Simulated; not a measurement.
**Bi: one candidate of a structure search**

Where does this trial cell of Bi go when cell and atoms are let free, and does the end survive a random kick?

Program: an electronic-structure code. Level of theory: DFT PBE, scalar-relativistic, plane waves, PAW. These are calculated values, not measurements.

## 1. The starting structure

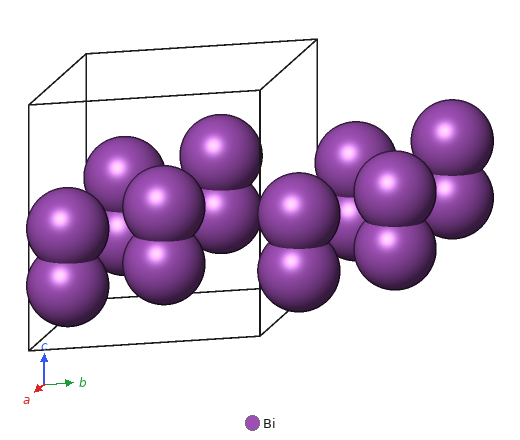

The starting structure, seen slightly off an axis (bismuth purple). 2×2×1 cells are drawn.

Coordinates:

```cif
data_structure
_symmetry_space_group_name_H-M 'P6/mmm'
_symmetry_Int_Tables_number 191
_cell_length_a 4.5825
_cell_length_b 4.5825
_cell_length_c 4.7963
_cell_angle_alpha 90.000
_cell_angle_beta 90.000
_cell_angle_gamma 120.000
_cell_volume 87.22
loop_
_atom_site_label
_atom_site_type_symbol
_atom_site_symmetry_multiplicity
_atom_site_Wyckoff_symbol
_atom_site_fract_x
_atom_site_fract_y
_atom_site_fract_z
_atom_site_occupancy
Bi1 Bi 4 h 0.33333 0.66667 0.38420 1
```

Recipe of the guess: random cell by space group and Wyckoff sites (P6/mmm, No. 191). The dimensions are guesses.

## 2. Probe: one point on a coarse mesh

The input, input.yaml:

```yaml
crystal:
  lattice:
    - [4.58247024, 0.0, 0.0]
    - [-2.29123512, 3.96853564, 0.0]
    - [0.0, 0.0, 4.79629234]
  atoms:
    - { symbol: Bi, position: [0.33333333, 0.66666667, 0.3841969] }
    - { symbol: Bi, position: [0.66666667, 0.33333333, 0.3841969] }
    - { symbol: Bi, position: [0.33333333, 0.66666667, 0.6158031] }
    - { symbol: Bi, position: [0.66666667, 0.33333333, 0.6158031] }
basis:
  ecutwfc: 420
kpoints:
  mp_grid: { grid: [6, 6, 4] }
hamiltonian:
  xc: pbe
scf:
  occupations: { method: gaussian, width: 0.1 }
  lower_state_search: "off"
output:
  forces: true
  stress: true
  eigenvalues: true
```

On the command line:

```bash
dft run input.yaml --threads 1 --pin off --max-ram 2560MiB --backend cpu --events-out ev --progress --plain --runs-dir out
```

Output, shortened:

```text
[...]
SCF converged after 14 iterations
Free energy (F): -49102.419148 eV
[...]
E sigma→0 (E₀):  -49102.409954 eV
Entropy (-TS):   -0.018389 eV (-4.597 meV/atom)
Fermi energy:    19.233772 eV
[...]
--- Forces (eV/Å), atoms counted from 1 ---
  atom   1  Bi     0.00000000    -0.00000000  -869.96766784
  atom   2  Bi     0.00000000     0.00000000  -869.96766784
  atom   3  Bi    -0.00000000    -0.00000000   869.96766784
  atom   4  Bi     0.00000000     0.00000000   869.96766784
[...]
--- Stress (GPa, compression-positive) ---
      122.108233      -0.000000       0.000000
        0.000000     122.108233       0.000000
        0.000000       0.000000    3557.620375
  P = ⅓ Tr σ = 1267.2789 GPa (12672.789 kbar)
--- Band table (eV; the first three rows and the last of 21) ---
[...]
```

It took 45 s on 1 thread of Intel Xeon at 2.50GHz (Skylake/Cascade Lake), shared host; peak memory 0.39 GiB.

Read-out: pressure 1267.3 GPa, largest force 869.97 eV/Å, gap on this mesh none (metal). A cheap, loose relaxation comes first.

[end of part 1 of 4]
